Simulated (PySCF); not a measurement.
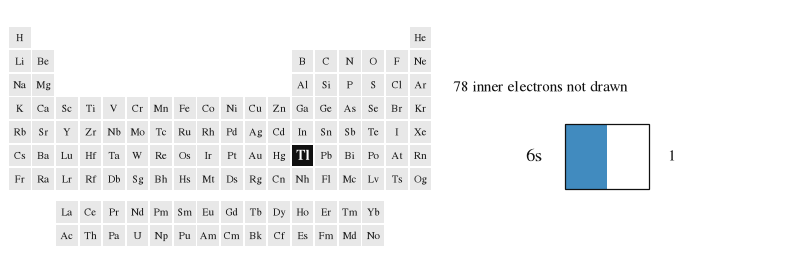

*Left, the place of thallium in the periodic table; right, the outer shells of the nominal configuration: a box for each of the 2l + 1 orbitals, shaded by the share of the shell that is filled, with the electron count at the right.*

# Run report: Tl²⁺, atomic calculation

System: Tl²⁺, configuration 1s2 2s2 2p6 3s2 3p6 3d10 4s2 4p6 4d10 4f14 5s2 5p6 5d10 6s1, multiplicity 2.
Method: unrestricted M06-L, def2-TZVP with ECP60, scalar-relativistic core potential (PySCF).

**What the run reported**

- outcome: converged
- total energy (valence electrons, under a core potential): −171.682714 hartree
- ⟨S²⟩: 0.751
- SCF iterations: 5
- hardware: 1 thread of Arm Neoverse V1, 23 GiB of memory available, shared host

**What is odd here**

One thing in this input was made odd on purpose: angular grid far too coarse. The program ran to the end. The state is spherical (⟨L²⟩ = 0), so a coarse angular grid should matter little or not at all here.

**The input**
```python
from pyscf import gto, scf, dft, mp, cc
import basis_set_exchange as bse
txt = bse.get_basis("def2-TZVP", elements=["Tl"], fmt="nwchem", header=False)
cut = txt.index("\nECP")
mol = gto.M(atom="Tl 0 0 0", charge=2, spin=1, symmetry="D2h",
            basis=gto.basis.parse(txt[:cut]),
            ecp={"Tl": gto.basis.parse_ecp(txt[cut:])})
mf = dft.UKS(mol, xc="M06L")
mf.irrep_nelec = {'Ag': (4, 3), 'B1g': (1, 1), 'B2g': (1, 1), 'B3g': (1, 1), 'B1u': (1, 1), 'B2u': (1, 1), 'B3u': (1, 1)}
mf.kernel()
```

The script is an equivalent of what the driver set up; the driver started from orbitals of its own, so the log can be shorter than this script's would be, and it computed the properties (radii, ⟨L²⟩, response) afterwards. It also set what the script leaves out: ang = 26. It held the occupations shell by shell, which the script's counts by irreducible representation don't always enforce.

Launched within a batch (the task file carries these settings):
```bash
OMP_NUM_THREADS=1 python <driver script> TASK.json OUT
```

**Log (extracts)**
```
damping factor = 0
level_shift factor = 0
DIIS = <class 'pyscf.scf.diis.CDIIS'>
diis_start_cycle = 1
diis_space = 10
diis_damp = 0
SCF conv_tol = 1e-09
SCF conv_tol_grad = None
number electrons alpha = 10  beta = 9
XC functionals = M06L
    Y. Zhao and D. G. Truhlar.,  J. Chem. Phys. 125, 194101 (2006)
    Y. Zhao and D. G. Truhlar.,  J. Chem. Phys. 125, 194101 (2006)
    Y. Zhao and D. G. Truhlar.,  Theor. Chem. Acc. 120, 215 (2008)
cycle= 1 E= -171.682702527291  delta_E= -0.00683  |g|= 0.00615  |ddm|= 0.499
cycle= 2 E= -171.68271007882  delta_E= -7.55e-06  |g|= 0.00355  |ddm|= 0.0122
cycle= 3 E= -171.682714255983  delta_E= -4.18e-06  |g|= 0.000295  |ddm|= 0.00476
cycle= 4 E= -171.682714285923  delta_E= -2.99e-08  |g|= 3.7e-06  |ddm|= 0.000357
cycle= 5 E= -171.682714285931  delta_E= -8.87e-12  |g|= 4.37e-07  |ddm|= 1.2e-05
converged SCF energy = -171.682714285931  <S^2> = 0.75065207  2S+1 = 2.000652
```

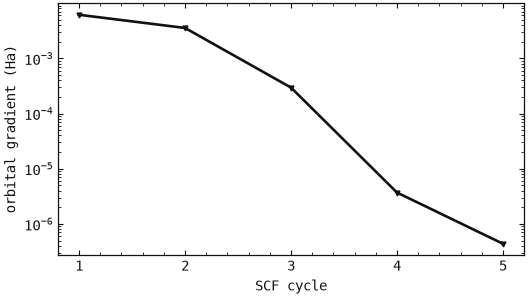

*Convergence: orbital gradient against the SCF cycle.*

The residual falls at every step. It goes from 0.0062 to 4.4×10⁻⁷ in 5 steps.

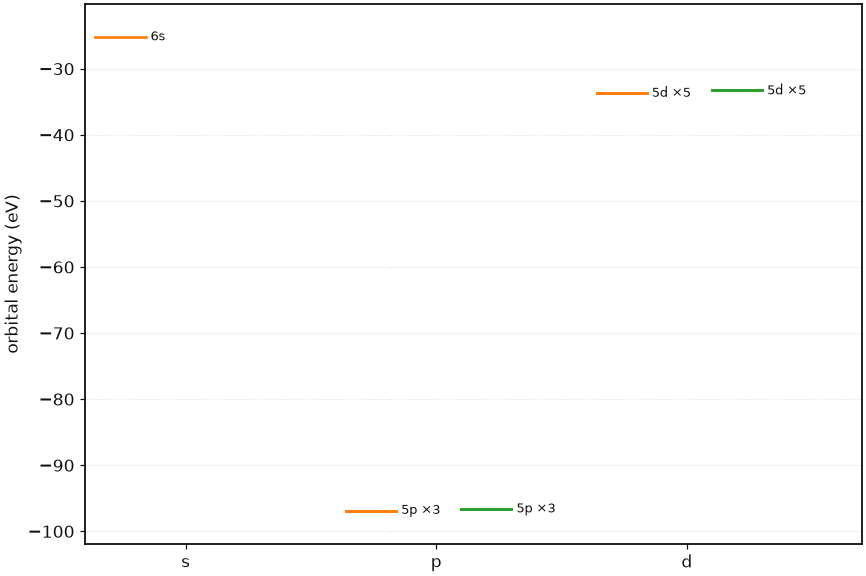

*Orbital energies of the mean field, from the top down to −96.9 eV, by angular momentum, α spin at the left of each column and β at the right; ×n counts the orbitals under one label.*

The highest filled orbital is 6s α at −25.2 eV, the lowest empty one s β at −24.0 eV.

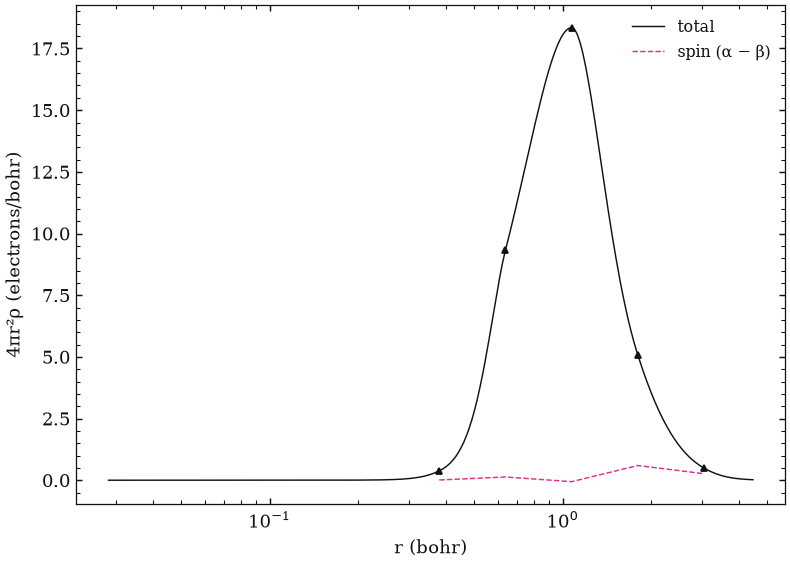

*Spherically averaged radial density 4πr²ρ of the mean field (valence electrons alone, under a core potential) and its spin part; markers are the stored points, which are sparse, and the line is a monotone interpolation between them.*

The largest stored value is 18.3 electrons/bohr at r = 1.1 bohr. Root-mean-square radii of the shells: 5s 0.945, 5p 1.08, 5d 1.47, 6s 2.38 bohr.

Cost: the PySCF run behind this took 0.13 s of wall time on one thread of Arm Neoverse V1. The machine was shared with other jobs. Work shared with other runs, such as the integrals, isn't counted.
